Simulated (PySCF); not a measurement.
**Single-point calculation of SnS (charge +1)**

The run: single-point calculation of SnS, charge +1, multiplicity 68. Method and program: UKS-o3lyp/lanl2dz (PySCF 2.14.0).

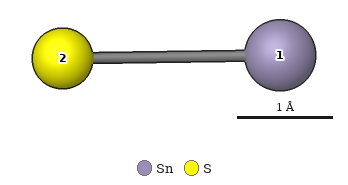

The structure (ball-and-stick view, seen on its broad side; atoms are numbered from 1 in the order of the input). Sticks mark near contacts.

### The input
```python
from pyscf import gto, dft

mol = gto.M(
    atom='Sn 0 0 0; S 0 0 2.313',
    basis='lanl2dz',
    ecp={'Sn': 'lanl2dz', 'S': 'lanl2dz'},
    charge=1,
    spin=67,
    symmetry=True,
    verbose=4,
)
mf = dft.UKS(mol, xc='o3lyp')
mf.kernel()
mf.dip_moment()
print('orbital energies (hartree):', [e[max(0, n-3):n+3].round(4) for e, n in zip(mf.mo_energy, mol.nelec)])
```

Command:
```bash
OMP_NUM_THREADS=1 python input.py
```

### Log
```
AssertionError
```

### Outcome

```tsv
quantity	value
outcome	refused by the program
hardware	1 CPU thread, shared host
```

Some settings of this run were drawn to be unusual or wrong. The program refused the input.

Timing: the PySCF run behind this (2 atoms in its input) lasted 1.1 s of wall time on one thread of Intel Xeon Platinum 8259CL. The machine was shared with other jobs, which can slow a run.
